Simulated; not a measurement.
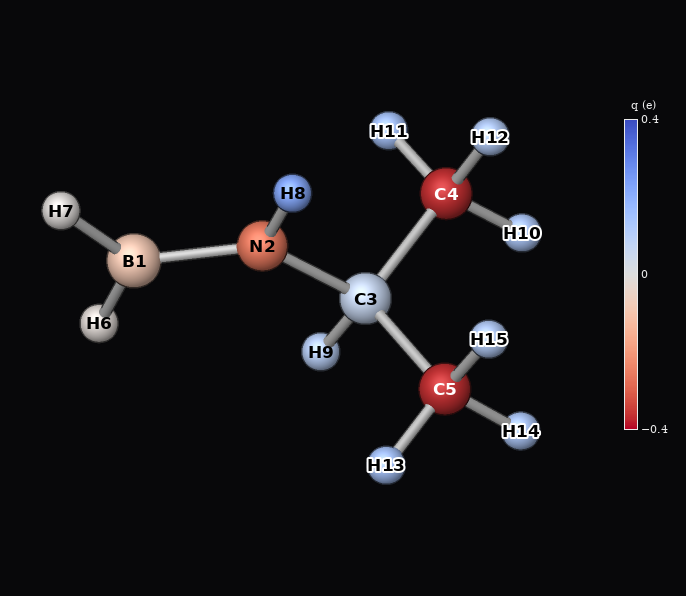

Atoms are coloured by their Mulliken charges. Computed geometry: PBE0-D4/def2-TZVP optimisation. Method: RKS PBE0-D4/def2-TZVP.

Give the Mulliken charges atom by atom.

```tsv
atom	value (e)
B1	−0.09
N2	−0.25
C3	0.06
C4	−0.37
C5	−0.36
H6	−0.01
H7	−0.01
H8	0.21
H9	0.09
H10	0.12
H11	0.14
H12	0.11
H13	0.14
H14	0.12
H15	0.11
```

Mulliken values depend strongly on the basis set and can even reverse the polarity of a bond.

The PBE0-D4/def2-TZVP vibrational analysis behind this (15 atoms in its input) took 2.9 min on 4 threads of Arm Neoverse V2. The host was shared, and the program was a development build.
